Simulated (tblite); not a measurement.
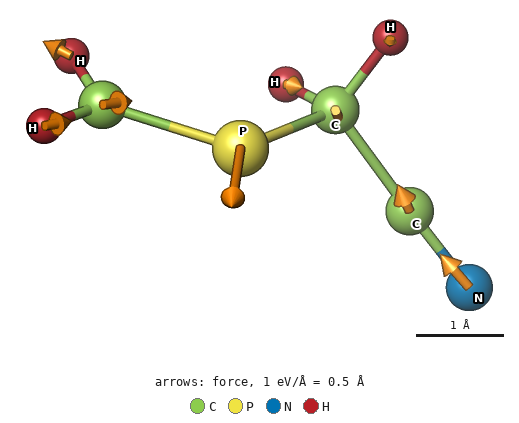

Starting geometry of C3H4NP with the computed forces as orange arrows. The picture is a ball-and-stick view, seen at a tilt.

All numbers below come from tblite, GFN2-xTB geometry optimisation, gas phase. 

### Is this structure relaxed? If not, where do the atoms go?

It isn't relaxed: the largest force vector, on the P atom, is 2.92 eV/Å. The final displacements have little in common with the starting forces (cosine between the two patterns −0.04). After 108 geometry steps the energy has fallen by 13.3 kcal/mol. An H atom moves most after the best rigid fit: 1.78 Å. By element the largest moves are H 1.78 Å, N 1.41 Å, P 1.20 Å, C 0.75 Å. Some distances before and after: C–C 1.495 → 1.429 Å, C–P 1.847 → 1.898 Å, C–H 1.118 → 1.094 Å, C–H 1.094 → 1.077 Å. Bond angles that change, for instance: C–P–C 120.6° → 101.5°, P–C–H 117.7° → 124.6°, P–C–H 112.9° → 108.2°. Among other motions, groups turn about C–P by about 100°.

Time and hardware: the GFN2-xTB geometry optimisation behind this (9 atoms in its input) needed 0.33 s of wall time on one thread of Arm Neoverse V2, with a peak memory of 0.18 GiB. The host was shared with other jobs.
